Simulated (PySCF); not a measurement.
NMR shielding calculation of C5H8

C5H8 (Cyclobutane, methylene-), SMILES C=C1CCC1, computed with GIAO PBE0/pcSseg-1 NMR shielding, non-relativistic, IEF-PCM benzene (PySCF 2.14.0).

The geometry comes from this level: PBE0-D3(BJ)/def2-SVP. It belongs to a series of runs on one base structure; here: solvent benzene. Figures and captions count atoms from 1; the log counts them from 0 in places.

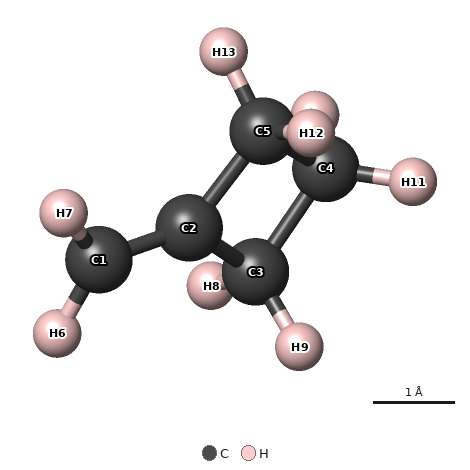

*The input geometry (ball-and-stick view, seen at a tilt; atoms are numbered from 1 in the order of the input).*

Input
```
{"job": {"kind": "nmr", "xc": "PBE0", "basis": "pcSseg-1", "solvent": "benzene", "pop": true}, "charge": 0, "multiplicity": 1}
C      1.966602    -0.117047    -0.404155
C      0.672597    -0.052493    -0.103826
C     -0.226419     1.039915     0.440103
C     -1.443660     0.111835     0.202243
C     -0.482417    -1.026223    -0.221655
H      2.627556     0.740708    -0.249482
H      2.410065    -1.028687    -0.816131
H     -0.219130     1.986235    -0.123885
H     -0.039125     1.278182     1.500135
H     -2.105464     0.453166    -0.606382
H     -2.061191    -0.096002     1.087408
H     -0.428981    -1.862354     0.494963
H     -0.644250    -1.452455    -1.224657
```

The first line tells a small driver script what to run in PySCF; the rest is the geometry in Å.

Run on 1 CPU thread, shared host.

Command:
```bash
OMP_NUM_THREADS=1 python <driver script> task.json out
```

Log
```
coarse grid: 10392 points
cycle   1  E = -194.9639632487  dE =  4.959e-01  |g| = 3.348e-01  |ddm| = 3.181e+00
cycle   2  E = -194.9648312559  dE = -8.680e-04  |g| = 3.426e-01  |ddm| = 6.330e-01
cycle   3  E = -194.9964398975  dE = -3.161e-02  |g| = 2.367e-02  |ddm| = 3.278e-01
cycle   4  E = -194.9965163202  dE = -7.642e-05  |g| = 1.368e-02  |ddm| = 3.224e-02
cycle   5  E = -194.9965501485  dE = -3.383e-05  |g| = 6.692e-03  |ddm| = 1.515e-02
cycle   6  E = -194.9965613961  dE = -1.125e-05  |g| = 1.036e-03  |ddm| = 5.257e-03
cycle   7  E = -194.9965616561  dE = -2.601e-07  |g| = 1.183e-04  |ddm| = 9.229e-04
final grid: 99016 points
cycle   8  E = -195.0282040926  dE = -2.336e-05  |g| = 6.720e-03  |ddm| = 2.832e-02
cycle   9  E = -195.0281996557  dE =  4.437e-06  |g| = 7.992e-03  |ddm| = 1.356e-02
cycle  10  E = -195.0282160437  dE = -1.639e-05  |g| = 1.154e-03  |ddm| = 7.484e-03
cycle  11  E = -195.0282163656  dE = -3.219e-07  |g| = 1.666e-04  |ddm| = 9.253e-04
cycle  12  E = -195.0282163724  dE = -6.831e-09  |g| = 4.156e-05  |ddm| = 1.579e-04
cycle  13  E = -195.0282163728  dE = -3.615e-10  |g| = 1.421e-05  |ddm| = 4.482e-05
```

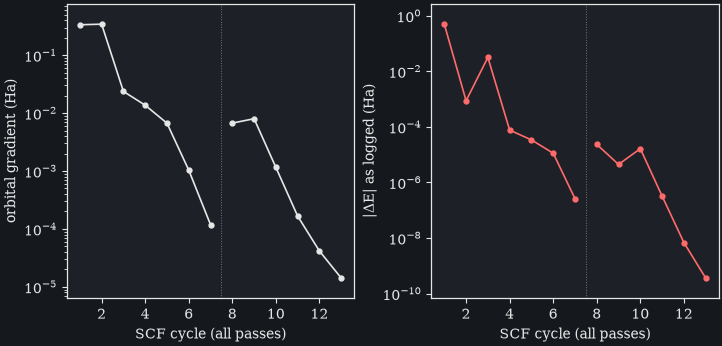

*Convergence of the self-consistent field: orbital gradient and size of the energy change against the SCF cycle. The dotted line marks the change from a coarse to the final integration grid.*

The first 7 cycles use a coarse grid, the final grid takes over at cycle 8, and the field converges after 13 cycles in all.

```
converged SCF energy = -195.0282163728

GIAO shielding tensors (ppm)
atom      isotropic    diamagn.    paramagn.     s11        s22        s33       span
  0 C       70.199     253.359    -183.160    -42.707     96.240    157.065    199.772
  1 C       24.028     260.386    -236.358    -87.577     18.169    141.491    229.068
  2 C      151.949     247.592     -95.643    136.693    148.905    170.248     33.556
  3 C      168.046     250.076     -82.031    158.209    165.758    180.171     21.963
  4 C      151.972     247.598     -95.626    136.741    148.919    170.256     33.514
  5 H       26.065      29.950      -3.885     22.654     25.432     30.108      7.453
  6 H       26.052      29.930      -3.878     22.650     25.424     30.081      7.431
  7 H       28.539      29.702      -1.163     25.172     26.999     33.447      8.275
  8 H       28.403      29.510      -1.106     25.234     27.007     32.969      7.735
  9 H       29.297      29.636      -0.339     26.660     26.852     34.379      7.719
 10 H       29.421      29.389       0.031     26.666     26.696     34.900      8.234
 11 H       28.404      29.509      -1.106     25.231     27.012     32.969      7.738
 12 H       28.540      29.697      -1.157     25.173     26.998     33.449      8.276
```

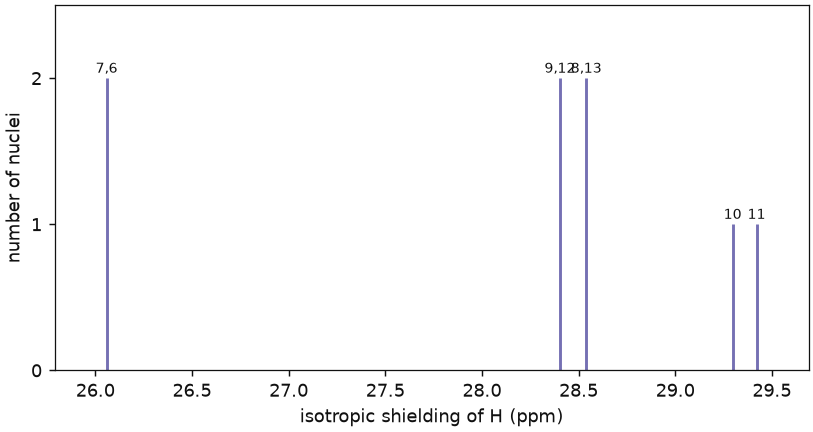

*Isotropic shieldings of the hydrogen nuclei in this fixed geometry, labelled by atom number; shielding grows to the right, so chemical shift grows to the left.*

The least shielded is H7 (26.1 ppm), the most shielded H11 (29.4 ppm).

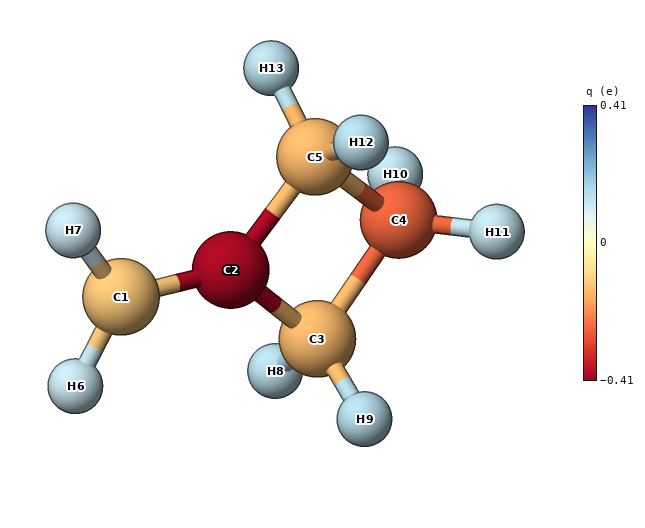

*Mulliken charges, as the colour of each atom (ball-and-stick view, seen at a tilt; atoms are numbered from 1 in the order of the input).*

By element: C −0.39 to −0.12 and H +0.11 to +0.14 e.

Results in brief

```tsv
quantity	value
outcome	converged
total energy	−195.028216 hartree
HOMO	−7.00 eV
LUMO	0.23 eV
dipole moment	0.62 D
isotropic shielding, C	24.0 to 168.0 ppm
isotropic shielding, H	26.1 to 29.4 ppm
wall time	8.2 s
peak memory	0.61 GiB
```

Hardware: one thread of Arm Neoverse V2. The machine was shared with other jobs.
